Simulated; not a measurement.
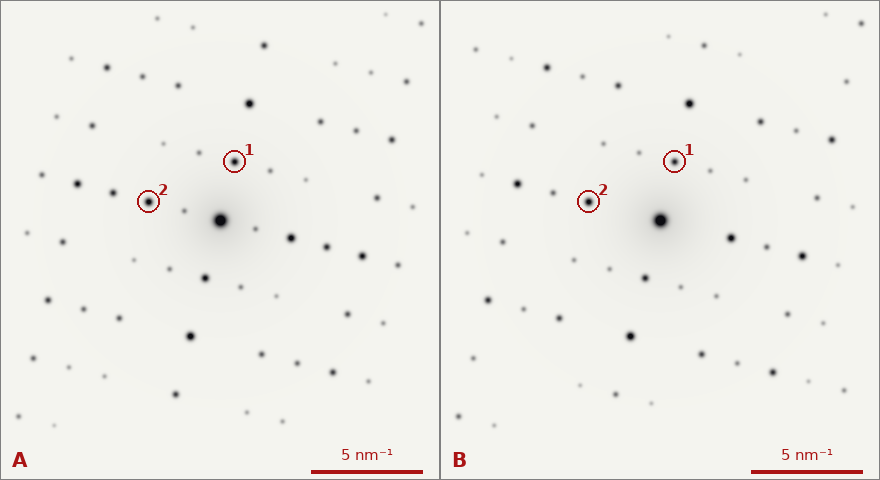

Kinematic electron diffraction patterns (300 kV, B = 0.5 Å², same scale) along [110] of the run's own cell, for the start and the end of one relaxation of Cs2TlVSe6 with the program, DFT, PAW plane waves, r2scan. k mesh 6×6×6. The start is a generated model structure, and the relaxation ends in the nearest stationary point of its symmetry, not necessarily the ground state. Spot 1 is -1 1 0 and spot 2 is 0 0 2 in both.

Start structure:

```yaml
crystal:
  lattice:
    - [0.00000, 5.21883, 5.21883]
    - [5.21883, 0.00000, 5.21883]
    - [5.21883, 5.21883, 0.00000]
  atoms:
    - { symbol: V, position: [0.00000, 0.00000, 0.00000] }
    - { symbol: Se, position: [0.79000, 0.21000, 0.21000] }
    - { symbol: Se, position: [0.21000, 0.79000, 0.21000] }
    - { symbol: Se, position: [0.21000, 0.79000, 0.79000] }
    - { symbol: Se, position: [0.79000, 0.21000, 0.79000] }
    - { symbol: Se, position: [0.21000, 0.21000, 0.79000] }
    - { symbol: Se, position: [0.79000, 0.79000, 0.21000] }
    - { symbol: Cs, position: [0.25000, 0.25000, 0.25000] }
    - { symbol: Cs, position: [0.75000, 0.75000, 0.75000] }
    - { symbol: Tl, position: [0.50000, 0.50000, 0.50000] }
```

Which pattern belongs to the start structure, and which to the relaxed one?

Answer. A is the start: its cell gives d(1) = 3.690 Å, d(2) = 3.013 Å and an angle of 90.0°. The spot positions hardly differ, so the intensities decide: those computed from the start structure match A, and B is the relaxed structure.

Name reflections whose intensity changes strongly on relaxation.

Answer. 0 0 1 fades out of sight; 0 0 3 goes from 31 to 7.7 % of the strongest spot; 3 -3 0 goes from 22 to 6.5 % of the strongest spot; 1 -1 4 goes from 13 to 6.9 % of the strongest spot.

Summarise the relaxation behind the change.

Answer. The cell was held fixed; with the mean shift removed, the atoms moved by up to 0.24 Å relative to the cell; the space group stayed Fm-3m (No. 225); the free energy fell by 270 meV an atom.

The run behind this (10 atoms in its input) took 3.3 min on 2 threads of Arm Neoverse V1, with a peak memory of 1.6 GiB. The command was `dft run input.yaml --threads 2 --pin off --max-ram 2560MiB --backend cpu --events-out ev --progress --plain --runs-dir out`. The host was shared, so the time is rough. The program was a development build.
